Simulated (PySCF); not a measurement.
Atomic calculation for La

System: La, configuration 1s2 2s2 2p6 3s2 3p6 3d10 4s2 4p6 4d10 5s2 5p6 5d3, multiplicity 4.
Method: unrestricted PBE0, def2-TZVPPD with ECP46, scalar-relativistic core potential (PySCF).

Input:
```python
from pyscf import gto, scf, dft, mp, cc
mol = gto.M(atom="La 0 0 0", charge=0, spin=3, symmetry="D2h",
            basis="def2-TZVPPD",
            ecp="def2-TZVPPD")
mf = dft.UKS(mol, xc="PBE0")
mf.irrep_nelec = {'Ag': (1, 1), 'B1g': (1, 0), 'B2g': (1, 0), 'B3g': (1, 0), 'B1u': (1, 1), 'B2u': (1, 1), 'B3u': (1, 1)}
mf.kernel()
```

The script is an equivalent of what the driver set up; the driver started from orbitals of its own, so the log can be shorter than this script's would be, and it computed the properties (radii, ⟨L²⟩, response) afterwards. It held the occupations shell by shell, which the script's counts by irreducible representation don't always enforce.

The program's output (extracts):
```
damping factor = 0
level_shift factor = 0
DIIS = <class 'pyscf.scf.diis.CDIIS'>
diis_start_cycle = 1
diis_space = 10
diis_damp = 0
SCF conv_tol = 1e-09
SCF conv_tol_grad = None
number electrons alpha = 7  beta = 4
XC functionals = PBE0
    C. Adamo and V. Barone.,  J. Chem. Phys. 110, 6158 (1999)
    M. Ernzerhof and G. E. Scuseria.,  J. Chem. Phys. 110, 5029 (1999)
cycle= 1 E= -31.4286757978737  delta_E= -0.00254  |g|= 0.014  |ddm|= 0.265
cycle= 2 E= -31.428783166207  delta_E= -0.000107  |g|= 0.00849  |ddm|= 0.0387
cycle= 3 E= -31.4288408834678  delta_E= -5.77e-05  |g|= 0.000557  |ddm|= 0.0174
cycle= 4 E= -31.4288411572137  delta_E= -2.74e-07  |g|= 1.76e-05  |ddm|= 0.00139
cycle= 5 E= -31.4288411575218  delta_E= -3.08e-10  |g|= 1.35e-06  |ddm|= 7.07e-05
converged SCF energy = -31.4288411575218  <S^2> = 3.7527342  2S+1 = 4.0013669
```

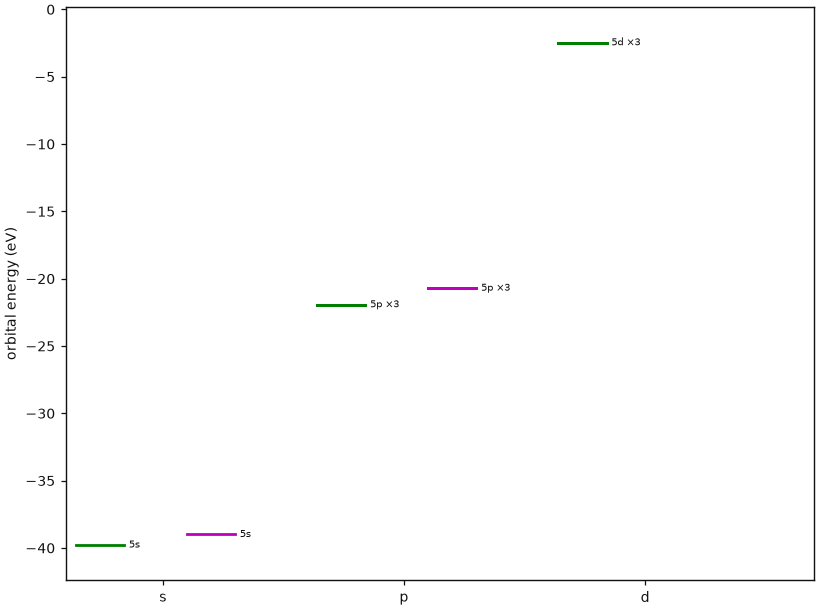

Fig. 1: Orbital energies of the mean field, from the top down to −39.8 eV, by angular momentum, α spin at the left of each column and β at the right; ×n counts the orbitals under one label. The highest filled orbital is 5d α at −2.47 eV, the lowest empty one s α at −2.12 eV.

Key numbers:

- outcome: converged
- total energy (valence electrons, under a core potential): −31.428841 hartree
- ⟨S²⟩: 3.753
- ⟨L²⟩: 12.02
- SCF iterations: 5
- hardware: 1 CPU thread, shared host
- CPU time: 1.4 s (integrals apart)

Remarks:

This is not the ground configuration of the species.
